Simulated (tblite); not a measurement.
## Run report: C3H16Si4, geometry relaxation

The run: geometry relaxation of C3H16Si4. Method and program: GFN2-xTB geometry optimisation, gas phase (tblite 0.8.0).

It belongs to a series of runs on one base structure; here: H on Si replaced by C2H5.

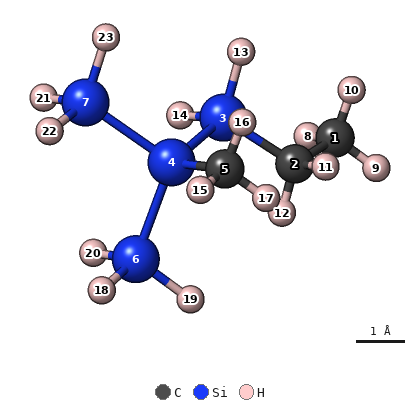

Figure 1. The input geometry (ball-and-stick view, seen at a tilt; atoms are numbered from 1 in the order of the input).

### The input
```
{"job": {"kind": "relax", "xc": "GFN2-xTB", "basis": "xTB"}, "charge": 0, "multiplicity": 1}
C      3.622900    -0.377200    -0.105200
C      2.122900    -0.648000     0.073000
Si     1.001700     0.775400    -0.299000
Si    -1.174400     0.189700     0.068100
C     -1.404200    -0.401100     1.812600
Si    -1.738600    -1.433600    -1.423100
Si    -2.481000     1.988400    -0.375200
H      3.848900    -0.096000    -1.136000
H      4.203700    -1.269500     0.145600
H      3.949100     0.440200     0.548300
H      1.960600    -0.968700     1.118400
H      1.851400    -1.508400    -0.547900
H      1.334900     1.931800     0.578700
H      1.167000     1.192500    -1.720100
H     -2.445400    -0.675400     2.003800
H     -1.139600     0.377000     2.543700
H     -0.780300    -1.270900     2.026800
H     -3.147200    -1.851600    -1.223000
H     -0.862500    -2.615500    -1.213600
H     -1.554200    -0.941000    -2.804100
H     -2.286500     2.448200    -1.765500
H     -3.912200     1.634200    -0.178900
H     -2.141900     3.106400     0.565700
```

The first line tells a small driver script what to run in tblite; the rest is the geometry in Å.

Run on 1 CPU thread, shared host.

Launched with:
```bash
OMP_NUM_THREADS=1 python <driver script> task.json out
```

### Log
```
step      E/eV     max force
  0    -583.25803    1.470
  1    -583.35805    0.668
  2    -583.39298    0.297
  3    -583.40980    0.338
  4    -583.43216    0.397
  5    -583.46307    0.428
  6    -583.49901    0.362
  7    -583.52633    0.381
  8    -583.54054    0.268
  9    -583.54824    0.171
 10    -583.55325    0.126
 11    -583.55730    0.174
 12    -583.56001    0.189
 13    -583.56167    0.137
 14    -583.56308    0.088
 15    -583.56451    0.091
 16    -583.56576    0.080
 17    -583.56678    0.086
 18    -583.56770    0.066
 19    -583.56871    0.095
 20    -583.56982    0.101
 21    -583.57082    0.078
 22    -583.57162    0.066
 23    -583.57233    0.059
 24    -583.57315    0.062
 25    -583.57418    0.085
 26    -583.57536    0.097
 27    -583.57638    0.074
 28    -583.57710    0.050
 29    -583.57769    0.050
 30    -583.57837    0.064
 31    -583.57917    0.083
 32    -583.58001    0.089
 33    -583.58075    0.074
 34    -583.58135    0.047
 35    -583.58179    0.053
 36    -583.58210    0.052
 37    -583.58233    0.040
 38    -583.58254    0.035
 39    -583.58275    0.030
 40    -583.58292    0.030
 41    -583.58307    0.032
 42    -583.58321    0.028
 43    -583.58336    0.029
 44    -583.58351    0.030
 45    -583.58361    0.022
 46    -583.58369    0.024
 47    -583.58377    0.023
 48    -583.58388    0.026
 49    -583.58401    0.027
 50    -583.58410    0.018
 51    -583.58416    0.019
 52    -583.58422    0.018
 53    -583.58430    0.025
 54    -583.58439    0.027
 55    -583.58446    0.021
 56    -583.58451    0.012
 57    -583.58454    0.012
 58    -583.58457    0.014
 59    -583.58460    0.015
 60    -583.58462    0.009
```

### Trajectory as extended XYZ (Å, eV, eV/Å), 4 of the 61 frames kept, from step=0 to step=60
```
23
Properties=species:S:1:pos:R:3:forces:R:3 step=0 energy=-583.25803
C     3.6229   -0.3772   -0.1052   -0.0740   0.0480   0.0850
C     2.1229   -0.6480    0.0730    0.9880  -0.9580   0.5180
Si    1.0017    0.7754   -0.2990   -0.1580   1.3420  -0.2880
Si   -1.1744    0.1897    0.0681    0.2620   0.2370  -0.8700
C    -1.4042   -0.4011    1.8126   -0.1860  -0.2090   1.3680
Si   -1.7386   -1.4336   -1.4231   -0.2060  -0.7530  -0.2570
Si   -2.4810    1.9884   -0.3752   -0.5770   0.8590   0.2890
H     3.8489   -0.0960   -1.1360   -0.0630  -0.0480   0.1460
H     4.2037   -1.2695    0.1456   -0.0440   0.1540  -0.0530
H     3.9491    0.4402    0.5483   -0.1010  -0.2010  -0.1600
H     1.9606   -0.9687    1.1184    0.0590   0.0670  -0.3380
H     1.8514   -1.5084   -0.5479    0.0210   0.0680   0.0470
H     1.3349    1.9318    0.5787    0.1620  -0.1900  -0.2700
H     1.1670    1.1925   -1.7201    0.0950  -0.0390   0.3600
H    -2.4454   -0.6754    2.0038    0.2120  -0.0260   0.0500
H    -1.1396    0.3770    2.5437   -0.0860  -0.2840  -0.2060
H    -0.7803   -1.2709    2.0268   -0.1460   0.0780   0.0500
H    -3.1472   -1.8516   -1.2230    0.3130  -0.0480  -0.2160
H    -0.8625   -2.6155   -1.2136   -0.2970   0.1370  -0.2210
H    -1.5542   -0.9410   -2.8041   -0.0850  -0.2120   0.2230
H    -2.2865    2.4482   -1.7655   -0.1150  -0.0070   0.2980
H    -3.9122    1.6342   -0.1789    0.2960   0.2750  -0.1070
H    -2.1419    3.1064    0.5657   -0.2700  -0.2870  -0.4490
23
Properties=species:S:1:pos:R:3:forces:R:3 step=20 energy=-583.56982
C     3.6536   -0.3817   -0.0992   -0.0200  -0.0070   0.0020
C     2.1703   -0.6629    0.1018   -0.0110  -0.0050   0.0010
Si    1.0459    0.8342   -0.2693    0.0790  -0.0620   0.0130
Si   -1.1924    0.2132    0.0198   -0.0340   0.0380  -0.0540
C    -1.4152   -0.4002    1.8279   -0.0070  -0.0160   0.0140
Si   -1.7667   -1.5369   -1.4317    0.0030   0.0140   0.0150
Si   -2.5729    2.0665   -0.3279    0.0080  -0.0300  -0.0040
H     3.8534   -0.0975   -1.1301   -0.0040  -0.0160  -0.0040
H     4.2473   -1.2642    0.1364    0.0400   0.0200  -0.0150
H     3.9817    0.4337    0.5420   -0.0040  -0.0140   0.0150
H     2.0111   -0.9977    1.1294   -0.0010   0.0080  -0.0170
H     1.8768   -1.4964   -0.5410    0.0090   0.0030   0.0220
H     1.5433    1.9525    0.5457   -0.0110   0.0200   0.0340
H     1.3053    1.2303   -1.6613    0.0010   0.0150  -0.0200
H    -2.4418   -0.6876    2.0320   -0.0600   0.0070  -0.0200
H    -1.1458    0.3642    2.5502    0.0080   0.0590  -0.0090
H    -0.7970   -1.2676    2.0368    0.0490  -0.0410  -0.0310
H    -3.1522   -2.0019   -1.3136   -0.0070   0.0140  -0.0030
H    -0.9485   -2.7475   -1.3057    0.0200   0.0040   0.0140
H    -1.5918   -1.0653   -2.8102   -0.0180  -0.0330   0.0140
H    -2.3745    2.5248   -1.7071   -0.0350   0.0190   0.0340
H    -4.0055    1.8031   -0.1722   -0.0140  -0.0060  -0.0060
H    -2.2893    3.2116    0.5402    0.0080   0.0100   0.0060
23
Properties=species:S:1:pos:R:3:forces:R:3 step=40 energy=-583.58292
C     3.6740   -0.3913   -0.1006    0.0040   0.0010  -0.0020
C     2.1947   -0.6866    0.1158    0.0270  -0.0130   0.0030
Si    1.0720    0.8123   -0.2617    0.0230   0.0000   0.0010
Si   -1.1927    0.2491   -0.0456   -0.0020  -0.0030   0.0000
C    -1.4190   -0.3722    1.7611   -0.0070   0.0080   0.0050
Si   -1.7770   -1.5437   -1.4338    0.0020   0.0010   0.0130
Si   -2.6097    2.0879   -0.3224    0.0080  -0.0050   0.0130
H     3.8558   -0.0959   -1.1319    0.0060   0.0030   0.0090
H     4.2882   -1.2655    0.1156   -0.0210   0.0070   0.0010
H     3.9996    0.4202    0.5473    0.0040  -0.0040  -0.0150
H     2.0489   -1.0109    1.1482   -0.0220   0.0160   0.0000
H     1.9072   -1.5327   -0.5119   -0.0220   0.0170  -0.0120
H     1.5325    1.9069    0.6086   -0.0010   0.0050   0.0080
H     1.3786    1.2518   -1.6324    0.0080  -0.0040   0.0010
H    -2.4485   -0.6578    1.9599    0.0050  -0.0110  -0.0040
H    -1.1521    0.3947    2.4835    0.0040   0.0060  -0.0100
H    -0.7949   -1.2393    1.9631   -0.0200   0.0080  -0.0050
H    -3.1587   -2.0061   -1.2739   -0.0070  -0.0020   0.0010
H    -0.9394   -2.7302   -1.2286    0.0010  -0.0130  -0.0050
H    -1.6252   -1.1725   -2.8429    0.0010  -0.0040  -0.0070
H    -2.4893    2.6220   -1.6811    0.0040   0.0020  -0.0010
H    -4.0317    1.7865   -0.1298    0.0040  -0.0140   0.0050
H    -2.3182    3.2001    0.5867    0.0040  -0.0010   0.0000
23
Properties=species:S:1:pos:R:3:forces:R:3 step=60 energy=-583.58462
C     3.6750   -0.3976   -0.1009   -0.0020   0.0010  -0.0020
C     2.1931   -0.6772    0.1129   -0.0050   0.0020  -0.0020
Si    1.0827    0.8298   -0.2622    0.0070  -0.0030   0.0010
Si   -1.1790    0.2490   -0.0617   -0.0010  -0.0090   0.0020
C    -1.4234   -0.3634    1.7456    0.0000   0.0010  -0.0060
Si   -1.7738   -1.5553   -1.4321    0.0000  -0.0020  -0.0040
Si   -2.6031    2.0823   -0.3155   -0.0070   0.0050  -0.0040
H     3.8620   -0.1073   -1.1325    0.0070  -0.0030  -0.0040
H     4.2775   -1.2780    0.1203    0.0010   0.0020   0.0000
H     4.0081    0.4135    0.5431    0.0050  -0.0020   0.0030
H     2.0388   -1.0018    1.1438   -0.0060   0.0020   0.0000
H     1.8943   -1.5155   -0.5200   -0.0030   0.0000   0.0010
H     1.5293    1.9181    0.6234    0.0030  -0.0010   0.0020
H     1.4084    1.2768   -1.6257   -0.0020   0.0050  -0.0010
H    -2.4565   -0.6440    1.9333    0.0030   0.0020   0.0050
H    -1.1599    0.4078    2.4645   -0.0020  -0.0060   0.0020
H    -0.8078   -1.2331    1.9593    0.0000   0.0040   0.0020
H    -3.1592   -2.0040   -1.2581    0.0050   0.0030   0.0010
H    -0.9469   -2.7497   -1.2232   -0.0020   0.0050   0.0000
H    -1.6297   -1.2014   -2.8472    0.0020  -0.0030   0.0040
H    -2.5030    2.6351   -1.6682   -0.0020   0.0000  -0.0020
H    -4.0169    1.7546   -0.1081   -0.0040   0.0010  -0.0010
H    -2.3148    3.1881    0.6023    0.0020  -0.0020   0.0030
```

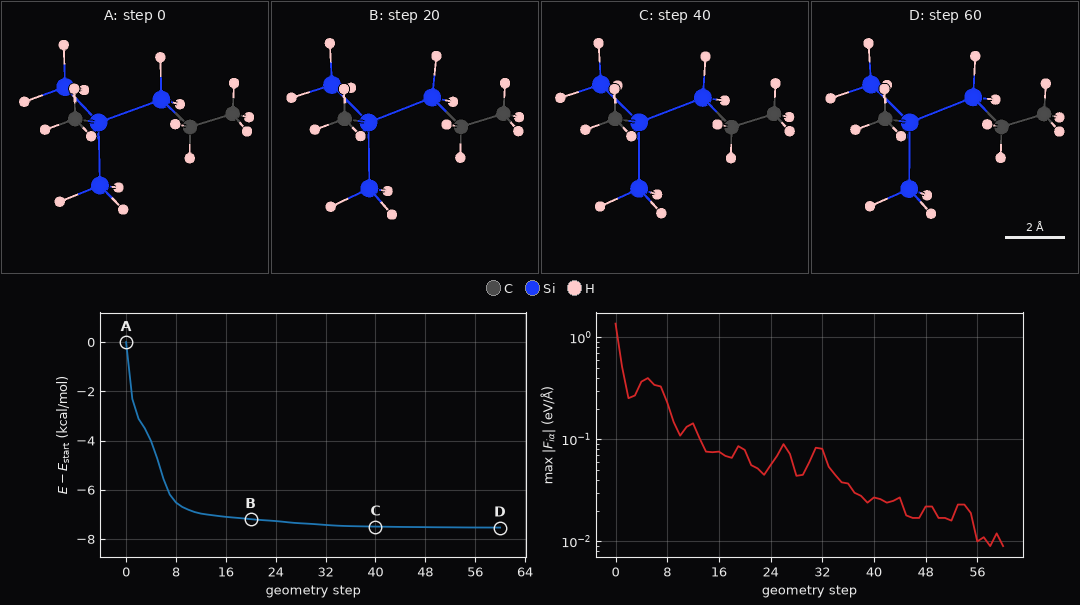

Figure 2. Frames of the relaxation (ball-and-stick view, seen at a tilt) above the curves, on which the letters mark them (steps are counted from 0).

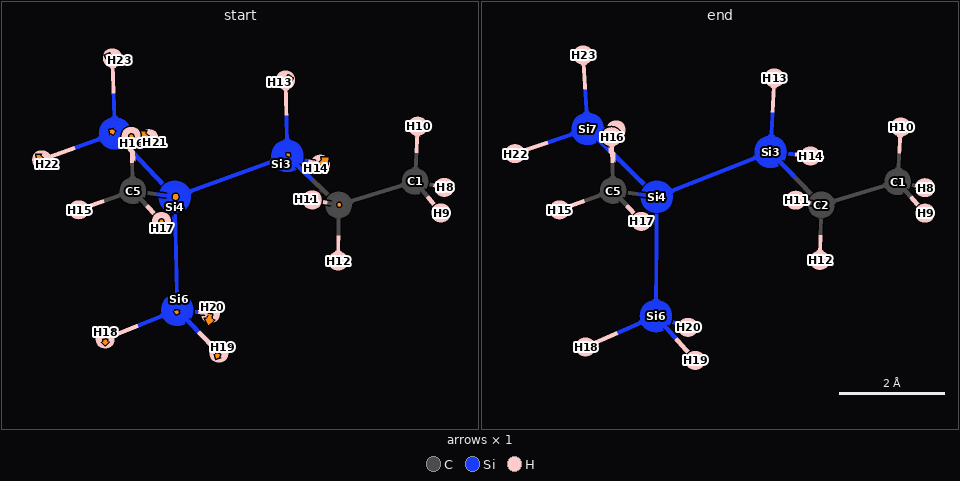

Figure 3. Before (left) and after (right) the relaxation, at one scale (ball-and-stick view, seen at a tilt). The orange arrows give the displacements, at true length. Over 60 geometry steps the energy falls by 7.53 kcal/mol. Largest force component: 1.4 eV/Å at the start, 0.009 eV/Å at the end. The largest move after the best rigid fit is that of H21, 0.30 Å. By element the largest moves are H 0.30 Å, Si 0.17 Å, C 0.09 Å. Among the contacts that change: Si4–Si7 2.267 → 2.335 Å, Si4–C5 1.856 → 1.924 Å, Si3–Si4 2.283 → 2.344 Å, C2–Si3 1.850 → 1.909 Å. Among the angles that change: Si4–Si3–H13 108.5° → 115.1°, Si6–Si4–Si7 107.2° → 112.7°, Si4–Si6–H19 109.2° → 113.6°. (Atoms are counted from 1 in the order of the input.)

### Results in brief

```json
{"quantity": "outcome", "value": "converged"}
{"quantity": "total energy", "value": "−583.5846 eV"}
{"quantity": "wall time", "value": "1.2 s"}
{"quantity": "peak memory", "value": "0.18 GiB"}
```

Hardware: one thread of Arm Neoverse N1. The machine was shared with other jobs.
